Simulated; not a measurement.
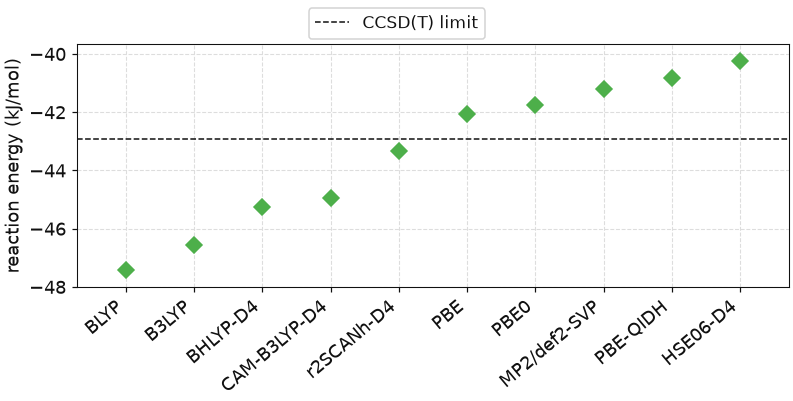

Electronic reaction energy of Si₂H₅O₂F (O[SiH2]O[SiH2]F) + HF (F) → Si₂H₄OF₂ (F[SiH2]O[SiH2]F) + H₂O (O) (SMILES in brackets) at several levels (functionals in def2-TZVPP unless a basis is named), isolated molecules at PBE0-D4 triple-zeta geometries, minima by their frequencies, no zero-point or thermal terms. The line is frozen-core CCSD(T) at the basis limit (MP2 extrapolated from triple and quadruple zeta, plus CCSD(T) less MP2 in a smaller set). PBE-QIDH holds a correlation term that converges slowly with the basis, so part of the distance to the limit is basis error. No dispersion term is added to BLYP, B3LYP, PBE, PBE0 and PBE-QIDH. The distance of MP2/def2-SVP to the limit includes basis error.

### Which level comes closest to the line (CCSD(T) limit), and which misses most?

Closest r2SCANh-D4 (−43.3 kJ/mol), against −42.9 kJ/mol; farthest BLYP (−47.4 kJ/mol).

### Give the values.

| level | kJ/mol | less CCSD(T) limit |
| --- | --- | --- |
| BLYP | −47.4 | −4.5 |
| B3LYP | −46.6 | −3.6 |
| BHLYP-D4 | −45.3 | −2.3 |
| CAM-B3LYP-D4 | −45.0 | −2.0 |
| r2SCANh-D4 | −43.3 | −0.4 |
| PBE | −42.0 | 0.9 |
| PBE0 | −41.8 | 1.2 |
| MP2/def2-SVP | −41.2 | 1.7 |
| PBE-QIDH | −40.8 | 2.1 |
| HSE06-D4 | −40.2 | 2.7 |
| CCSD(T) limit | −42.9 | 0.0 |

Note: one conformer of each flexible molecule.
